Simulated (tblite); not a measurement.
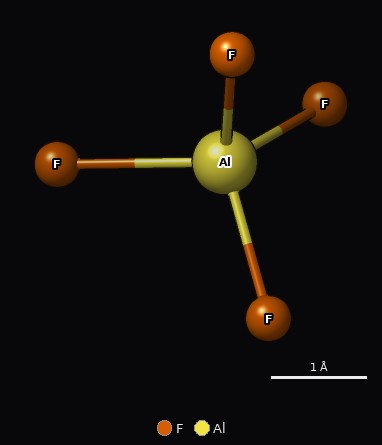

*The starting structure (ball-and-stick view, seen at an oblique angle). Sticks mark near contacts.*

Bond lengths as drawn: Al–F 1.75 to 1.86 Å.

## AlF4 (charge −1): geometry relaxation

AlF4, charge −1, SMILES [F][Al-]([F])([F])[F], computed with GFN2-xTB geometry optimisation, gas phase (tblite 0.8.0).

Input:
```
{"job": {"xc": "GFN2-xTB", "basis": "xTB", "kind": "relax"}, "charge": -1, "multiplicity": 1}
F      1.390800    -1.041800     0.544900
Al    -0.018900     0.023700    -0.051100
F      0.668300     1.580700    -0.554600
F     -1.147600     0.305200     1.305500
F     -0.858100    -0.856400    -1.313400
```

The first line tells a small driver script what to run in tblite; the rest is the geometry in Å.

Run on 1 CPU thread, shared host.

Run as:
```bash
OMP_NUM_THREADS=1 python <driver script> task.json out
```

Log:
```
step      E/eV     max force
  0    -560.14892    2.054
  1    -560.30146    1.789
  2    -560.38790    3.265
  3    -560.56853    0.711
  4    -560.59151    0.246
  5    -560.59392    0.087
  6    -560.59415    0.069
  7    -560.59527    0.101
  8    -560.59590    0.106
  9    -560.59652    0.083
 10    -560.59671    0.043
 11    -560.59681    0.040
 12    -560.59695    0.063
 13    -560.59716    0.070
 14    -560.59732    0.042
 15    -560.59736    0.012
 16    -560.59736    0.001
```

Trajectory as extended XYZ (Å, eV, eV/Å), 12 frames, from step=0 to step=16:
```
5
Properties=species:S:1:pos:R:3:forces:R:3 step=0 energy=-560.14892
F     1.3908   -1.0418    0.5449   -1.5450   1.1720  -0.6770
Al   -0.0189    0.0237   -0.0511    0.5930  -0.3540   0.7170
F     0.6683    1.5807   -0.5546   -0.6270  -1.3120   0.3270
F    -1.1476    0.3052    1.3055    0.9640  -0.2240  -1.2090
F    -0.8581   -0.8564   -1.3134    0.6150   0.7190   0.8430
5
Properties=species:S:1:pos:R:3:forces:R:3 step=1 energy=-560.30146
F     1.3688   -1.0251    0.5352   -1.3480   1.0250  -0.5760
Al   -0.0104    0.0186   -0.0409    0.5000  -0.3270   0.5380
F     0.6594    1.5619   -0.5500   -0.5240  -1.1280   0.2840
F    -1.1339    0.3020    1.2882    0.8200  -0.1960  -0.9890
F    -0.8494   -0.8461   -1.3014    0.5520   0.6260   0.7430
5
Properties=species:S:1:pos:R:3:forces:R:3 step=2 energy=-560.38790
F     1.2343   -0.9228    0.4778    2.4690  -1.8720   1.0310
Al    0.0395   -0.0140    0.0129   -1.9290   1.2430  -1.6360
F     0.6071    1.4494   -0.5216    0.2940   0.5710  -0.2320
F    -1.0521    0.2825    1.1895   -0.7830   0.1810   1.0420
F    -0.7943   -0.7837   -1.2272   -0.0510  -0.1240  -0.2050
5
Properties=species:S:1:pos:R:3:forces:R:3 step=4 energy=-560.59151
F     1.2959   -0.9696    0.5042   -0.1900   0.1460  -0.0540
Al    0.0093    0.0050   -0.0178    0.0950  -0.1100   0.0140
F     0.6263    1.4901   -0.5330   -0.0460  -0.1190  -0.0210
F    -1.0850    0.2903    1.2307    0.0460  -0.0190   0.0150
F    -0.8120   -0.8044   -1.2529    0.0950   0.1020   0.0460
5
Properties=species:S:1:pos:R:3:forces:R:3 step=5 energy=-560.59392
F     1.2885   -0.9639    0.5016    0.0010   0.0000   0.0260
Al    0.0117    0.0025   -0.0165   -0.0250  -0.0100  -0.0130
F     0.6234    1.4835   -0.5324    0.0020  -0.0150  -0.0540
F    -1.0813    0.2892    1.2276   -0.0110  -0.0080   0.0860
F    -0.8079   -0.7999   -1.2491    0.0330   0.0330  -0.0460
5
Properties=species:S:1:pos:R:3:forces:R:3 step=7 energy=-560.59527
F     1.2875   -0.9632    0.5048   -0.0230   0.0080   0.0180
Al    0.0089    0.0013   -0.0167   -0.0280   0.0480   0.0840
F     0.6234    1.4808   -0.5397   -0.0210  -0.0420  -0.0290
F    -1.0819    0.2878    1.2385    0.0650  -0.0300  -0.0260
F    -0.8034   -0.7954   -1.2556    0.0070   0.0160  -0.0470
5
Properties=species:S:1:pos:R:3:forces:R:3 step=8 energy=-560.59590
F     1.2857   -0.9620    0.5070   -0.0240   0.0030   0.0220
Al    0.0067    0.0011   -0.0153   -0.0210   0.0550   0.0880
F     0.6226    1.4776   -0.5449   -0.0260  -0.0330  -0.0180
F    -1.0808    0.2863    1.2448    0.0780  -0.0340  -0.0560
F    -0.7999   -0.7916   -1.2603   -0.0070   0.0090  -0.0370
5
Properties=species:S:1:pos:R:3:forces:R:3 step=10 energy=-560.59671
F     1.2815   -0.9599    0.5116   -0.0100  -0.0130   0.0340
Al    0.0030    0.0021   -0.0111    0.0150   0.0070  -0.0050
F     0.6201    1.4712   -0.5538   -0.0180   0.0160  -0.0080
F    -1.0760    0.2825    1.2527    0.0300  -0.0190  -0.0240
F    -0.7942   -0.7845   -1.2681   -0.0170   0.0100   0.0020
5
Properties=species:S:1:pos:R:3:forces:R:3 step=11 energy=-560.59681
F     1.2808   -0.9600    0.5127   -0.0060  -0.0140   0.0330
Al    0.0031    0.0025   -0.0107    0.0230  -0.0110  -0.0310
F     0.6194    1.4709   -0.5545   -0.0130   0.0240  -0.0090
F    -1.0746    0.2817    1.2522    0.0090  -0.0120   0.0000
F    -0.7942   -0.7837   -1.2685   -0.0130   0.0120   0.0070
5
Properties=species:S:1:pos:R:3:forces:R:3 step=13 energy=-560.59716
F     1.2783   -0.9616    0.5193    0.0000  -0.0070   0.0170
Al    0.0051    0.0030   -0.0116    0.0270  -0.0330  -0.0550
F     0.6161    1.4722   -0.5580    0.0010   0.0260  -0.0090
F    -1.0696    0.2780    1.2514   -0.0260   0.0030   0.0370
F    -0.7953   -0.7802   -1.2699   -0.0020   0.0100   0.0090
5
Properties=species:S:1:pos:R:3:forces:R:3 step=14 energy=-560.59732
F     1.2769   -0.9627    0.5237    0.0010  -0.0010   0.0040
Al    0.0065    0.0028   -0.0129    0.0150  -0.0220  -0.0330
F     0.6142    1.4734   -0.5607    0.0040   0.0130  -0.0050
F    -1.0672    0.2758    1.2523   -0.0220   0.0050   0.0280
F    -0.7959   -0.7778   -1.2711    0.0020   0.0050   0.0050
5
Properties=species:S:1:pos:R:3:forces:R:3 step=16 energy=-560.59736
F     1.2766   -0.9631    0.5251    0.0000   0.0000   0.0000
Al    0.0069    0.0023   -0.0138    0.0000  -0.0010   0.0000
F     0.6139    1.4739   -0.5618    0.0000   0.0000   0.0000
F    -1.0671    0.2753    1.2536   -0.0010   0.0000   0.0010
F    -0.7959   -0.7770   -1.2718    0.0000   0.0000   0.0000
```

Results in brief:

| quantity | value |
| --- | --- |
| outcome | converged |
| total energy | −560.5974 eV |
| peak memory | 0.18 GiB |

Time and hardware: the GFN2-xTB geometry optimisation behind this (5 atoms in its input) took 0.07 s on one thread of Intel Xeon Platinum 8488C. The machine was shared, so the time is rough.
